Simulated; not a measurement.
```sh
dft run in.yaml --threads 2 --pin off --events-out ev --progress --plain --max-ram 4352MiB
```

```yaml
crystal:
  periodic: [false, false, false]
  atoms:
    - {symbol: Si, position_ang: [-0.657708, -0.535270, -0.409256]}
    - {symbol: O, position_ang: [-0.975863, 1.296094, -0.476774]}
    - {symbol: Si, position_ang: [1.285557, -0.763706, 0.890463]}
    - {symbol: H, position_ang: [-0.576886, -0.859291, -1.849383]}
    - {symbol: H, position_ang: [-0.305657, 1.923869, -0.785554]}
    - {symbol: H, position_ang: [-1.864052, 1.635196, -0.666569]}
    - {symbol: H, position_ang: [-1.969945, -0.902030, 0.159498]}
    - {symbol: H, position_ang: [2.271392, 0.165161, 0.286030]}
    - {symbol: H, position_ang: [0.932101, -0.391758, 2.277447]}
    - {symbol: H, position_ang: [1.673941, -2.182996, 0.733512]}
basis:
  gaussian: {orbitals: def2-TZVPP}
total_charge: 1
hamiltonian: {xc: pbe0, dispersion: d4}
output: {orbitals: {seedname: orbitals}}
```

Describe the molecule in this file.

Formula H7OSi2(+). The point group is C1. Coordination, clear cases only: 2 Si tetrahedral.

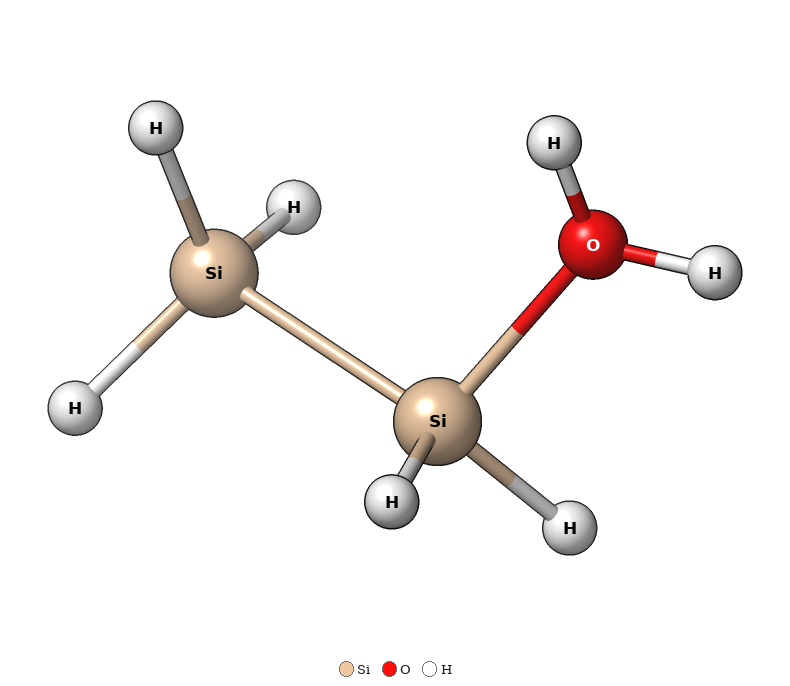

The PBE0-D4/def2-TZVPP run behind this (10 atoms in its input) took 2.9 s of wall time on 2 threads of Arm Neoverse V1. The host was shared, so the time is rough. The program was a development build.
